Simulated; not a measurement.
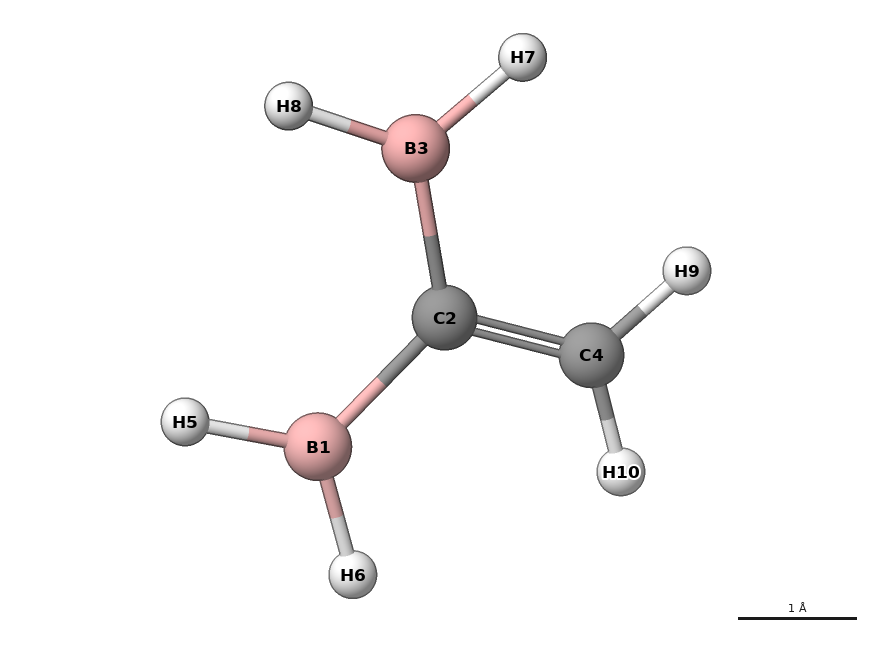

The atoms are numbered. Computed geometry: PBE0-D4/def2-TZVP optimisation. No frequency run is at hand to confirm it as a minimum.

Which atoms are bonded, and how long are the bonds?

```json
{"bond": "B1–C2", "length (Å)": "1.548", "order": "single"}
{"bond": "B1–H5", "length (Å)": "1.197", "order": "single"}
{"bond": "B1–H6", "length (Å)": "1.200", "order": "single"}
{"bond": "C2–B3", "length (Å)": "1.548", "order": "single"}
{"bond": "C2–C4", "length (Å)": "1.353", "order": "double"}
{"bond": "B3–H7", "length (Å)": "1.200", "order": "single"}
{"bond": "B3–H8", "length (Å)": "1.197", "order": "single"}
{"bond": "C4–H9", "length (Å)": "1.089", "order": "single"}
{"bond": "C4–H10", "length (Å)": "1.089", "order": "single"}
```

The PBE0-D4/def2-TZVP relaxation behind this (10 atoms in its input) needed 21 s of wall time on 2 threads of Arm Neoverse V1. The host was shared, so the time is rough. The program was a development build.
